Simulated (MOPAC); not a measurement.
**BN (charge +1): single-point calculation**

BN (boron nitride), charge +1, multiplicity 2, computed with AM1, unrestricted (MOPAC 23.2.5).

The geometry was optimised with AM1.

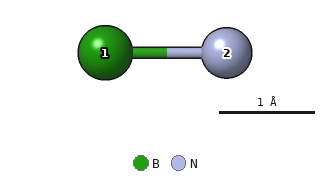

The structure (ball-and-stick view, seen on its broad side; atoms are numbered from 1 in the order of the input).

## The input (bn.mop)
```
DOUBLET CHARGE=1 DISP 1SCF UHF AM1 THREADS=1 AUX(PRECISION=6)


B      0.007581 +1    -0.000409 +1    -0.013362 +1
N     -0.010796 +1     0.004883 +1     1.263501 +1
```

Hardware: 1 thread of Arm Neoverse N1, 98 GiB of memory available, shared host.

Launched with:
```bash
mopac bn.mop
```

## Log
```
MOPAC v23.2.5
AM1 CALCULATION RESULTS

 *  AM1        - The AM1 Hamiltonian to be used
 *  DOUBLET    - SPIN STATE DEFINED AS A DOUBLET
 *  UHF        - UNRESTRICTED HARTREE-FOCK CALCULATION
 *
 *
 *
 *                 CHARGE ON SYSTEM = +1
 *
 *
 *
 *  1SCF       - DO 1 SCF AND THEN STOP
 *  THREADS=1  - MULTI-THREADING NOT USED
 *  AUX        - OUTPUT AUXILIARY INFORMATION
 *  DISP       - PRINT DISPERSION AND HYDROGEN BOND ENERGIES
DOUBLET CHARGE=1 DISP 1SCF UHF AM1 THREADS=1 AUX(PRECISION=6)

   ATOM   CHEMICAL          X               Y               Z
  NUMBER   SYMBOL      (ANGSTROMS)     (ANGSTROMS)     (ANGSTROMS)

     1       B          0.00758100  *  -0.00040900  *  -0.01336200  *
     2       N         -0.01079600  *   0.00488300  *   1.26350100  *

          CARTESIAN COORDINATES

    NO.       ATOM           X           Y           Z

     1         B          0.0076     -0.0004     -0.0134
     2         N         -0.0108      0.0049      1.2635

           Empirical Formula: N B  =     2 atoms

      MOLECULAR POINT GROUP   :   C*v

 DOUBLET STATE CALCULATION

          UHF CALCULATION, NO. OF ALPHA ELECTRONS =    4
                           NO. OF BETA  ELECTRONS =    3

 -------------------------------------------------------------------------------
 DOUBLET CHARGE=1 DISP 1SCF UHF AM1 THREADS=1 AUX(PRECISION=6)

     1SCF WAS SPECIFIED, SO BFGS WAS NOT USED
     SCF FIELD WAS ACHIEVED

                              AM1 CALCULATION

          FINAL HEAT OF FORMATION =        390.62840 KCAL/MOL =    1634.38922 KJ/MOL

          TOTAL ENERGY            =      -5995.06008 KCAL/MOL = ELECTRONIC ENERGY + CORE-CORE REPULSION
          ENERGY OF ATOMS         =       6385.68848 KCAL/MOL
                              SUM =        390.62840 KCAL/MOL
          DISPERSION ENERGY       =          0.00000 KCAL/MOL
                              SUM =        390.62840 KCAL/MOL = FINAL HEAT OF FORMATION

          TOTAL ENERGY            =       -259.97041 EV
          ELECTRONIC ENERGY       =       -392.16285 EV
          CORE-CORE REPULSION     =        132.19244 EV
          COSMO AREA              =         63.24 SQUARE ANGSTROMS
          COSMO VOLUME            =         45.84 CUBIC ANGSTROMS

          IONIZATION POTENTIAL    =         19.294036 EV
          ALPHA SOMO LUMO (EV)    =        -20.334-10.964
          BETA  SOMO LUMO (EV)    =        -19.294-10.493
          NO. OF ALPHA ELECTRONS  =          4
          NO. OF BETA  ELECTRONS  =          3
          MOLECULAR WEIGHT        =         24.8167         POINT GROUP:  C*v

          MOLECULAR DIMENSIONS (Angstroms)

            Atom       Atom       Distance
            N     2    B     1     1.27701
            N     2    B     1     0.00000
            B     1    N     2     0.00000

          SCF CALCULATIONS        =          1

          WALL-CLOCK TIME         =      0.008 SECONDS
          COMPUTATION TIME        =      0.010 SECONDS

   ATOM   CHEMICAL          X               Y               Z
  NUMBER   SYMBOL      (ANGSTROMS)     (ANGSTROMS)     (ANGSTROMS)

     1       B          0.00758100  *  -0.00040900  *  -0.01336200  *
     2       N         -0.01079600  *   0.00488300  *   1.26350100  *

                             CARTESIAN COORDINATES

   1    B        0.007581000    -0.000409000    -0.013362000
   2    N       -0.010796000     0.004883000     1.263501000

           Empirical Formula: N B  =     2 atoms

      MOLECULAR POINT GROUP   :   C*v

          ALPHA EIGENVALUES
 -40.85436 -24.54731 -21.38957 -20.33371 -10.96370  -5.19395  -4.78557  -1.78254

           BETA EIGENVALUES
 -38.28448 -22.74533 -19.29404 -10.49329 -10.00893  -4.96911  -4.22133  -1.68530

              NET ATOMIC CHARGES AND DIPOLE CONTRIBUTIONS

  ATOM NO.   TYPE          CHARGE      No. of ELECS.   s-Pop       p-Pop
    1          B           0.857983        2.1420     1.43746     0.70456
    2          N           0.142017        4.8580     1.81366     3.04432
 DIPOLE           X         Y         Z       TOTAL
 POINT-CHG.     0.037    -0.011    -2.591     2.591
 HYBRID         0.013    -0.004    -0.895     0.895
 SUM            0.050    -0.014    -3.486     3.486

          ATOMIC ORBITAL ELECTRON POPULATIONS

     Atom    s        px        py        pz
    1  B   1.43746   0.37863   0.12654   0.19938
    2  N   1.81366   1.62111   0.87345   0.54976

                    (SZ)    =    0.500000
                    (S**2)  =    0.901559

          ATOMIC ORBITAL SPIN POPULATIONS

    Atom   Total    s     px     py     pz
         Atomic
    1  B -0.2364 -0.246 -0.074  0.127 -0.043
    2  N  1.2364  0.060  0.074  0.873  0.229

 *                    *
 * JOB ENDED NORMALLY *
 *                    *

 TOTAL JOB TIME:             0.02 SECONDS

 == MOPAC DONE ==
```

## Results in brief

```csv
quantity,value
outcome,converged
total energy,−9.553736 hartree
dispersion energy,0.000000 hartree
heat of formation,390.63 kcal/mol
basis functions,8
⟨S²⟩,0.902
peak memory,0.071 GiB
```

## Notes

⟨S²⟩ is 0.90 against 0.75 for a pure state: the solution is spin-contaminated. MOPAC's energies along a path are heats of formation.
